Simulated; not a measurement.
**Nudged elastic band of Si (part 1 of 4)**

System: Si (defect cell, 63 atoms in the cell).
Method: DFT PBE-D3(BJ), scalar-relativistic, plane waves, PAW, PAW set soft_1, no spin polarisation.

It belongs to a series of runs on one base structure; here: band between the two ends.

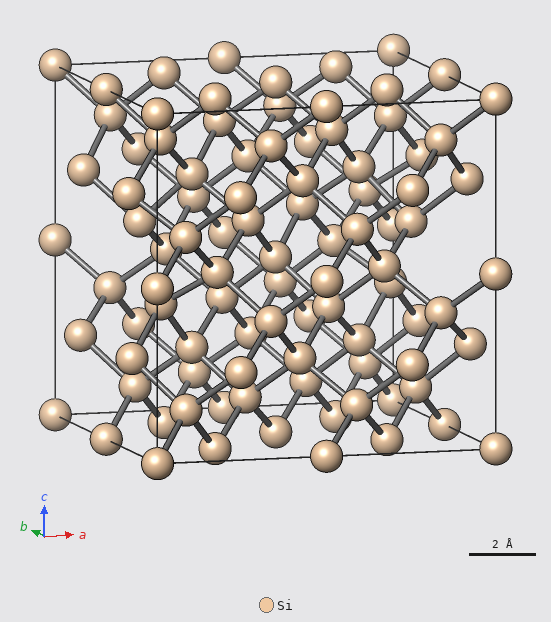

Figure 1. The starting structure (ball-and-stick view of the cell of the calculation, seen slightly off an axis). An atom can appear more than once, as a periodic image. Near neighbours in the periodic cell (some may lie outside the picture): Si has 4 Si at 2.34 to 2.48 Å; Si has 3 Si at 2.35 to 2.48 Å.

**The input**
```yaml
crystal:
  lattice:
    - [10.86, 0.0, 0.0]
    - [0.0, 10.86, 0.0]
    - [0.0, 0.0, 10.86]
  atoms:
    - { symbol: Si, position: [0.50012434, -0.00047583, 0.00036978] }
    - { symbol: Si, position: [0.62644297, 0.12389355, 0.12471119] }
    - { symbol: Si, position: [0.75397654, 0.24960007, 0.00223006] }
    - { symbol: Si, position: [0.87713328, 0.3758296, 0.12945182] }
    - { symbol: Si, position: [0.75398656, 0.0014536, 0.25046229] }
    - { symbol: Si, position: [0.87715753, 0.12867042, 0.37669776] }
    - { symbol: Si, position: [0.00047298, -0.0004746, 0.00038233] }
    - { symbol: Si, position: [0.12389899, 0.12918561, 0.13001233] }
    - { symbol: Si, position: [0.24623277, 0.24984356, -0.00197697] }
    - { symbol: Si, position: [0.37262092, 0.37340799, 0.12268971] }
    - { symbol: Si, position: [0.50096139, 0.49952392, 0.00035403] }
    - { symbol: Si, position: [0.62823647, 0.62590099, 0.12369381] }
    - { symbol: Si, position: [0.75398588, 0.74944946, -0.00155679] }
    - { symbol: Si, position: [0.87689962, 0.86963458, 0.13026714] }
    - { symbol: Si, position: [0.24625167, -0.00278487, 0.25067748] }
    - { symbol: Si, position: [0.37262126, 0.12189967, 0.37424135] }
    - { symbol: Si, position: [0.49543048, 0.24585755, 0.2466712] }
    - { symbol: Si, position: [0.61858093, 0.37095143, 0.37178691] }
    - { symbol: Si, position: [0.74717114, 0.49773072, 0.25308698] }
    - { symbol: Si, position: [0.87052379, 0.59996369, 0.39980702] }
    - { symbol: Si, position: [0.50092429, -0.00049795, 0.50038214] }
    - { symbol: Si, position: [0.6282247, 0.12284433, 0.62672083] }
    - { symbol: Si, position: [0.74715425, 0.25227366, 0.49858735] }
    - { symbol: Si, position: [0.87046884, 0.39906765, 0.60083349] }
    - { symbol: Si, position: [0.75400952, -0.0023717, 0.75028052] }
    - { symbol: Si, position: [0.87695895, 0.12944796, 0.87044574] }
    - { symbol: Si, position: [3.481e-05, 0.4995341, 0.00035346] }
    - { symbol: Si, position: [0.12274993, 0.6231189, 0.12976132] }
    - { symbol: Si, position: [0.24625354, 0.74921695, 0.0026384] }
    - { symbol: Si, position: [0.37384566, 0.87509649, 0.12477307] }
    - { symbol: Si, position: [0.00450111, 0.2629026, 0.26370968] }
    - { symbol: Si, position: [0.13011325, 0.39564925, 0.3963545] }
    - { symbol: Si, position: [0.25317969, 0.5008148, 0.25237927] }
    - { symbol: Si, position: [0.38084448, 0.62764001, 0.37227189] }
    - { symbol: Si, position: [0.5040486, 0.75275584, 0.24714415] }
    - { symbol: Si, position: [0.62823653, 0.8761862, 0.37400787] }
    - { symbol: Si, position: [1.597e-05, -0.00049604, 0.50036274] }
    - { symbol: Si, position: [0.12272197, 0.12896613, 0.6239139] }
    - { symbol: Si, position: [0.25309585, 0.2515983, 0.50157025] }
    - { symbol: Si, position: [0.38079774, 0.37141756, 0.62843546] }
    - { symbol: Si, position: [0.50005648, 0.49950542, 0.50035633] }
    - { symbol: Si, position: [0.61857934, 0.62809628, 0.6288952] }
    - { symbol: Si, position: [0.74720301, 0.74672046, 0.50210428] }
    - { symbol: Si, position: [0.87713099, 0.87036863, 0.62403188] }
    - { symbol: Si, position: [0.24625191, 0.00187825, 0.75002981] }
    - { symbol: Si, position: [0.37387053, 0.12396404, 0.87593804] }
    - { symbol: Si, position: [0.50403718, 0.24632124, 0.7535489] }
    - { symbol: Si, position: [0.62823103, 0.37317848, 0.8769983] }
    - { symbol: Si, position: [0.7471663, 0.5013243, 0.74760709] }
    - { symbol: Si, position: [0.8771646, 0.62321935, 0.87122941] }
    - { symbol: Si, position: [-0.00465273, 0.73493959, 0.26492761] }
    - { symbol: Si, position: [0.12272789, 0.87010563, 0.37675798] }
    - { symbol: Si, position: [0.1301193, 0.60345331, 0.604345] }
    - { symbol: Si, position: [0.25309216, 0.74745292, 0.49908685] }
    - { symbol: Si, position: [0.37257343, 0.87713558, 0.62646022] }
    - { symbol: Si, position: [-0.00466941, 0.26414647, 0.73573261] }
    - { symbol: Si, position: [0.12272772, 0.37595323, 0.87091998] }
    - { symbol: Si, position: [0.25316911, 0.49827276, 0.7483446] }
    - { symbol: Si, position: [0.37267022, 0.62566604, 0.87798371] }
    - { symbol: Si, position: [0.49544592, 0.75322766, 0.7540089] }
    - { symbol: Si, position: [0.6264448, 0.87518765, 0.87599358] }
    - { symbol: Si, position: [0.00451591, 0.73617533, 0.73700101] }
    - { symbol: Si, position: [0.12390164, 0.86991523, 0.87070372] }
basis:
  ecutwfc: 420.0
kpoints:
  mp_grid: { grid: [1, 1, 1] }
hamiltonian:
  xc: pbe
  dispersion: d3bj
  pseudopotentials: { kind: paw, paw: { folder: soft_1 } }
scf:
  occupations: { method: gaussian, width: 0.02 }
  lower_state_search: "off"
neb:
  images: 5
  f_tol: 0.05
  initial_path: linear
  max_iterations: 80
  final_atoms:
    - { symbol: Si, position: [0.50012447, -0.00012447, -0.00012447] }
    - { symbol: Si, position: [0.62535251, 0.12524126, 0.12524126] }
    - { symbol: Si, position: [0.75101682, 0.24989976, 0.00101682] }
    - { symbol: Si, position: [0.87743963, 0.37552643, 0.12743963] }
    - { symbol: Si, position: [0.75101682, 0.00101682, 0.24989976] }
    - { symbol: Si, position: [0.87743963, 0.12743963, 0.37552643] }
    - { symbol: Si, position: [-0.00010024, 0.00101682, 0.00101682] }
    - { symbol: Si, position: [0.12552643, 0.12743963, 0.12743963] }
    - { symbol: Si, position: [0.24980765, 0.25019235, 3.155e-05] }
    - { symbol: Si, position: [0.37256037, 0.37447357, 0.12743963] }
    - { symbol: Si, position: [0.49898318, 0.50010024, 0.00101682] }
    - { symbol: Si, position: [0.62464749, 0.62475874, 0.12524126] }
    - { symbol: Si, position: [0.74987553, 0.75012447, -0.00012447] }
    - { symbol: Si, position: [0.87524126, 0.87535251, 0.12524126] }
    - { symbol: Si, position: [0.24980765, 3.155e-05, 0.25019235] }
    - { symbol: Si, position: [0.37256037, 0.12743963, 0.37447357] }
    - { symbol: Si, position: [0.49996845, 0.25019235, 0.25019235] }
    - { symbol: Si, position: [0.625, 0.375, 0.375] }
    - { symbol: Si, position: [0.75003155, 0.49980765, 0.25019235] }
    - { symbol: Si, position: [0.87743963, 0.62256037, 0.37447357] }
    - { symbol: Si, position: [0.49898318, 0.00101682, 0.50010024] }
    - { symbol: Si, position: [0.62464749, 0.12524126, 0.62475874] }
    - { symbol: Si, position: [0.75003155, 0.25019235, 0.49980765] }
    - { symbol: Si, position: [0.87743963, 0.37447357, 0.62256037] }
    - { symbol: Si, position: [0.74987553, -0.00012447, 0.75012447] }
    - { symbol: Si, position: [0.87524126, 0.12524126, 0.87535251] }
    - { symbol: Si, position: [0.00019235, 0.49980765, 3.155e-05] }
    - { symbol: Si, position: [0.12447357, 0.62256037, 0.12743963] }
    - { symbol: Si, position: [0.25010024, 0.74898318, 0.00101682] }
    - { symbol: Si, position: [0.37475874, 0.87464749, 0.12524126] }
    - { symbol: Si, position: [0.00674956, 0.25674956, 0.25674956] }
    - { symbol: Si, position: [0.00674956, 0.49325044, 0.49325044] }
    - { symbol: Si, position: [0.24325044, 0.49325044, 0.25674956] }
    - { symbol: Si, position: [0.37256037, 0.62256037, 0.37552643] }
    - { symbol: Si, position: [0.49898318, 0.74898318, 0.24989976] }
    - { symbol: Si, position: [0.625, 0.875, 0.375] }
    - { symbol: Si, position: [0.00019235, 3.155e-05, 0.49980765] }
    - { symbol: Si, position: [0.12447357, 0.12743963, 0.62256037] }
    - { symbol: Si, position: [0.24325044, 0.25674956, 0.49325044] }
    - { symbol: Si, position: [0.37256037, 0.37552643, 0.62256037] }
    - { symbol: Si, position: [0.49996845, 0.49980765, 0.49980765] }
    - { symbol: Si, position: [0.62535251, 0.62475874, 0.62475874] }
    - { symbol: Si, position: [0.75101682, 0.74898318, 0.50010024] }
    - { symbol: Si, position: [0.87524126, 0.87464749, 0.62475874] }
    - { symbol: Si, position: [0.25010024, 0.00101682, 0.74898318] }
    - { symbol: Si, position: [0.37475874, 0.12524126, 0.87464749] }
    - { symbol: Si, position: [0.49898318, 0.24989976, 0.74898318] }
    - { symbol: Si, position: [0.625, 0.375, 0.875] }
    - { symbol: Si, position: [0.75101682, 0.50010024, 0.74898318] }
    - { symbol: Si, position: [0.87524126, 0.62475874, 0.87464749] }
    - { symbol: Si, position: [0.00019235, 0.74996845, 0.25019235] }
    - { symbol: Si, position: [0.125, 0.875, 0.375] }
    - { symbol: Si, position: [0.12552643, 0.62256037, 0.62256037] }
    - { symbol: Si, position: [0.24980765, 0.74996845, 0.49980765] }
    - { symbol: Si, position: [0.37475874, 0.87535251, 0.62475874] }
    - { symbol: Si, position: [0.00019235, 0.25019235, 0.74996845] }
    - { symbol: Si, position: [0.125, 0.375, 0.875] }
    - { symbol: Si, position: [0.24980765, 0.49980765, 0.74996845] }
    - { symbol: Si, position: [0.37475874, 0.62475874, 0.87535251] }
    - { symbol: Si, position: [0.50012447, 0.75012447, 0.75012447] }
    - { symbol: Si, position: [0.625, 0.875, 0.875] }
    - { symbol: Si, position: [-0.00010024, 0.74898318, 0.74898318] }
    - { symbol: Si, position: [0.125, 0.875, 0.875] }
  order_check: true
```

Machine: 4 threads of Intel Xeon @ 3.00GHz (Skylake/Cascade Lake), 12 GiB of memory available, shared host.

Launch command:
```bash
dft run input.yaml --threads 4 --pin off --max-ram 10240MiB --backend cpu --events-out ev --progress --plain --runs-dir out
```

**Output**
```
Warning: neb: disabling space-group detection — the band's intermediate images generally break the endpoint symmetry, so no spatial operation reduces the k-mesh or symmetrises the density, except that a semilocal band can use its path's symmetry ahead of convergence; time reversal is kept, so that k and −k are solved as one point where they differ and the mesh holds both, and exact exchange and, on two spinor components, a DFT+U term hold to it where the run has them: on two components no moment then forms, and a state that bears one, which a typed moment (crystal.atoms[].spin; refused beside efield: under a hybrid functional) reaches, can lie lower, under hf by electronvolts; crystal.symmetry.detect: false (a key that needs symmetry detection or time reversal refuses this as the deck is read) with time_reversal: false beside it drops time reversal too
Engine: dft, x86_64-unknown-linux-gnu
Pseudopotentials: kind: paw
Pseudopotential: Si, paw, valence charge 4, recommended cutoff 420 eV (normal), [file]
Functional definition: PBE
  parameter kappa = 0.804
  parameter beta = 0.06672455060314922
  exchange = pbe_x(kappa = kappa, mu = beta*pi^2/3)
  correlation = pbe_c(beta = beta)
parallel-image band execution: 2 concurrent image workers
NEB image 0
Crystal: 63 atoms, lattice volume = 1280.824 Å³
Basis set: ecut = 420 eV, 25173 PW (Γ), exchange–correlation on 150×150×150 points (8 copies of the dense FFT grid, shifted against one another)
Bands: 189, of which v1, the nominal top of the filled ones, is band 126 counted from 1 (125 counted from 0)
Symmetry: 1 space group operations
k-points: 1
Non-local potential: Si, projectors of the file, l = 0: 2, l = 1: 2, l = 2: 1
PAW form: soft (Blöchl's): semilocal exchange-correlation on the pseudo side does not see the compensation charge
PAW one-centre angular grid: Si, 110 points (default); XC on 64 Gauss nodes
Initial density: superposition of atomic densities (chi_scale 0.1, normalization cell)
Initial wavefunctions: pseudopotential atomic-orbital guess
Functional: x = pbe(κ = 0.804, μ = 0.2195149727645171), c = pbe(β = 0.06672455060314922)
SCF iter   1: F=—  HF=-40072.546682 eV  |F-HF|=—  |Δ(HF+E_count)|=         —  Δρ=4.73e-2  dr2=2.73e1  ethr=3.10e-3  ⟨swp⟩=7.0  Hψ=992  notcnv=0  defer=23
preconditioner: auto → Resta (q_TF=auto, 2.081 Å⁻¹)  ε∞=5.3  [insulator: Δε(μ)=0.449 eV  Ē_g=7.963 eV  σ=0.020 eV  W_gap=1.00  n_scr=178 (ndim 8)  ℏωp=16.5 eV  f_vac=0.000  D(μ)=0.00/eV (n_scr^D=0)  ε∞_Penn≈5.3]
SCF iter   2: F=—  HF=-40068.221707 eV  |F-HF|=—  |Δ(HF+E_count)|=    4.32e0  Δρ=2.72e-2  dr2=9.24e0  ethr=3.10e-3  ⟨swp⟩=2.0  Hψ=226  notcnv=0  defer=36
SCF iter   3: F=—  HF=-40066.270726 eV  |F-HF|=—  |Δ(HF+E_count)|=    1.95e0  Δρ=2.64e-3  dr2=1.88e-1  ethr=3.10e-3  ⟨swp⟩=3.0  Hψ=268  notcnv=0  defer=36
SCF iter   4: F=—  HF=-40066.333174 eV  |F-HF|=—  |Δ(HF+E_count)|=   6.24e-2  Δρ=1.32e-3  dr2=3.93e-2  ethr=7.46e-5  ⟨swp⟩=3.0  Hψ=219  notcnv=0  defer=55
SCF iter   5: F=—  HF=-40066.362264 eV  |F-HF|=—  |Δ(HF+E_count)|=   2.91e-2  Δρ=3.81e-4  dr2=5.03e-3  ethr=1.56e-5  ⟨swp⟩=3.0  Hψ=230  notcnv=0  defer=55
SCF iter   6: F=—  HF=-40066.365417 eV  |F-HF|=—  |Δ(HF+E_count)|=   3.15e-3  Δρ=9.15e-5  dr2=3.60e-4  ethr=2.00e-6  ⟨swp⟩=2.0  Hψ=295  notcnv=0  defer=55
SCF iter   7: F=—  HF=-40066.365611 eV  |F-HF|=—  |Δ(HF+E_count)|=   1.94e-4  Δρ=2.30e-5  dr2=1.10e-5  ethr=1.43e-7  ⟨swp⟩=2.0  Hψ=220  notcnv=0  defer=55
SCF iter   8: F=—  HF=-40066.364857 eV  |F-HF|=—  |Δ(HF+E_count)|=   7.53e-4  Δρ=7.13e-6  dr2=1.76e-6  ethr=4.35e-9  ⟨swp⟩=2.0  Hψ=260  notcnv=0  defer=55
SCF iter   9: F=—  HF=-40066.364858 eV  |F-HF|=—  |Δ(HF+E_count)|=   5.70e-7  Δρ=2.02e-6  dr2=1.05e-7  ethr=6.99e-10  ⟨swp⟩=2.0  Hψ=220  notcnv=0  defer=55
SCF iter  10: F=-40066.364858 eV  HF=-40066.364858 eV  |F-HF|=3.80e-8  |Δ(HF+E_count)|=   8.01e-8  Δρ=1.00e-6  dr2=5.21e-8  ethr=3.97e-11  ⟨swp⟩=5.0  Hψ=538  notcnv=0
SCF 1 converged in 10 iterations: F = -40066.364858 eV  dr2 = 5.21e-8
  greatest PAW one-centre occupation: 0.636 electrons in one spin orbital (limit 2), on the Si atom at site 31 (counted from 0), in its partial waves of l = 0
NSCF: frozen V_eff on 1 k-points
NEB image 6
SCF iter   1: F=—  HF=-40072.402772 eV  |F-HF|=—  |Δ(HF+E_count)|=         —  Δρ=4.73e-2  dr2=2.77e1  ethr=3.10e-3  ⟨swp⟩=7.0  Hψ=993  notcnv=0  defer=22
preconditioner: auto → Resta (q_TF=auto, 2.081 Å⁻¹)  ε∞=5.2  [insulator: Δε(μ)=1.183 eV  Ē_g=8.027 eV  σ=0.020 eV  W_gap=0.66  n_scr=178 (ndim 8)  ℏωp=16.5 eV  f_vac=0.000  D(μ)=154.22/eV (n_scr^D=2204)  ε∞_Penn≈5.2]
SCF iter   2: F=—  HF=-40068.113924 eV  |F-HF|=—  |Δ(HF+E_count)|=    4.29e0  Δρ=2.72e-2  dr2=9.27e0  ethr=3.10e-3  ⟨swp⟩=1.0  Hψ=218  notcnv=0  defer=32
SCF iter   3: F=—  HF=-40066.120265 eV  |F-HF|=—  |Δ(HF+E_count)|=    1.99e0  Δρ=2.92e-3  dr2=3.11e-1  ethr=3.10e-3  ⟨swp⟩=3.0  Hψ=268  notcnv=0  defer=32
SCF iter   4: F=—  HF=-40066.174503 eV  |F-HF|=—  |Δ(HF+E_count)|=   5.42e-2  Δρ=1.64e-3  dr2=6.59e-2  ethr=1.23e-4  ⟨swp⟩=2.0  Hψ=193  notcnv=0  defer=55
SCF iter   5: F=—  HF=-40066.214504 eV  |F-HF|=—  |Δ(HF+E_count)|=   4.00e-2  Δρ=2.22e-3  dr2=1.99e-1  ethr=2.61e-5  ⟨swp⟩=2.0  Hψ=211  notcnv=0  defer=55  recentre
SCF iter   6: F=—  HF=-40066.209939 eV  |F-HF|=—  |Δ(HF+E_count)|=   4.56e-3  Δρ=2.96e-4  dr2=2.85e-3  ethr=2.61e-5  ⟨swp⟩=2.0  Hψ=135  notcnv=0  defer=55
SCF iter   7: F=—  HF=-40066.211283 eV  |F-HF|=—  |Δ(HF+E_count)|=   1.34e-3  Δρ=1.37e-4  dr2=6.89e-4  ethr=1.13e-6  ⟨swp⟩=2.0  Hψ=306  notcnv=0  defer=55
SCF iter   8: F=—  HF=-40066.211310 eV  |F-HF|=—  |Δ(HF+E_count)|=   2.71e-5  Δρ=6.90e-5  dr2=1.75e-4  ethr=2.73e-7  ⟨swp⟩=1.0  Hψ=134  notcnv=0  defer=55
SCF iter   9: F=—  HF=-40066.211352 eV  |F-HF|=—  |Δ(HF+E_count)|=   4.13e-5  Δρ=1.80e-5  dr2=1.27e-5  ethr=6.95e-8  ⟨swp⟩=1.0  Hψ=134  notcnv=0  defer=55
SCF iter  10: F=—  HF=-40066.210748 eV  |F-HF|=—  |Δ(HF+E_count)|=   6.04e-4  Δρ=4.28e-6  dr2=5.86e-7  ethr=5.03e-9  ⟨swp⟩=3.0  Hψ=222  notcnv=0  defer=55
SCF iter  11: F=—  HF=-40066.210748 eV  |F-HF|=—  |Δ(HF+E_count)|=   1.37e-7  Δρ=4.33e-6  dr2=7.52e-7  ethr=3.97e-11  ⟨swp⟩=5.0  Hψ=561  notcnv=0
SCF iter  12: F=-40066.210748 eV  HF=-40066.210748 eV  |F-HF|=2.80e-8  |Δ(HF+E_count)|=   1.34e-8  Δρ=9.39e-7  dr2=3.70e-8  ethr=3.97e-11  ⟨swp⟩=3.0  Hψ=527  notcnv=0
SCF 2 converged in 12 iterations: F = -40066.210748 eV  dr2 = 3.70e-8
  greatest PAW one-centre occupation: 0.648 electrons in one spin orbital (limit 2), on the Si atom at site 31 (counted from 0), in its partial waves of l = 0
NSCF: frozen V_eff on 1 k-points
NEB end point (image 0): max|allowed force component| = 2.485e-2 eV/Å (the criterion of neb.relax_end_points is 1.000e-2)
NEB end point (image 6): max|allowed force component| = 2.557e-2 eV/Å (the criterion of neb.relax_end_points is 1.000e-2)
NEB image 1
SCF iter   1: F=—  HF=-40072.284058 eV  |F-HF|=—  |Δ(HF+E_count)|=         —  Δρ=4.72e-2  dr2=2.73e1  ethr=3.10e-3  ⟨swp⟩=7.0  Hψ=992  notcnv=0  defer=25
preconditioner: auto → Resta (q_TF=auto, 2.081 Å⁻¹)  ε∞=5.3  [insulator: Δε(μ)=0.367 eV  Ē_g=7.956 eV  σ=0.020 eV  W_gap=1.00  n_scr=178 (ndim 8)  ℏωp=16.5 eV  f_vac=0.000  D(μ)=0.00/eV (n_scr^D=0)  ε∞_Penn≈5.3]
SCF iter   2: F=—  HF=-40067.993547 eV  |F-HF|=—  |Δ(HF+E_count)|=    4.29e0  Δρ=2.71e-2  dr2=9.16e0  ethr=3.10e-3  ⟨swp⟩=2.0  Hψ=226  notcnv=0  defer=36
[...]
WARN: dispersion: an atom stands within reach of a switch of its C6 between two reference coordination numbers of its element: through that C6 alone, e_disp changes by 0.025 eV or more while the distances to its neighbours run over a stretch of 0.05 Å that contains this geometry (sites counted from 0 in the run's list of atoms or, in a supercell that it derives, in that cell's: here a list of 63) — site 52 (Si): coordination number 3.210 (about 3.07 to 3.35 with every neighbour 0.05 Å farther or nearer), switch near 3.404 between the references 2.941 (weight 0.81) and 3.868 (weight 0.19), e_disp changing by some 0.03 eV. This is how the published method behaves, and the energy and the forces stay consistent. Where you compare this geometry's total energy with another's, compare their components.e_disp too, and, where the geometries are yours to choose, keep both on one side of the switch, which a site's coordination number tells: a relaxation that ends in reach of it can search the other side under relax.adjacent_minimum: search, except where no move that the cell, the constraints and the symmetry allow carries the atom there
  greatest PAW one-centre occupation: 0.646 electrons in one spin orbital (limit 2), on the Si atom at site 31 (counted from 0), in its partial waves of l = 0
```

Cost: the PBE-D3(BJ) path search behind this (63 atoms in its input) took 9 min of wall time on 4 threads of Intel Xeon Platinum 8223CL (Skylake/Cascade Lake). The machine was shared, and the program was a development build.
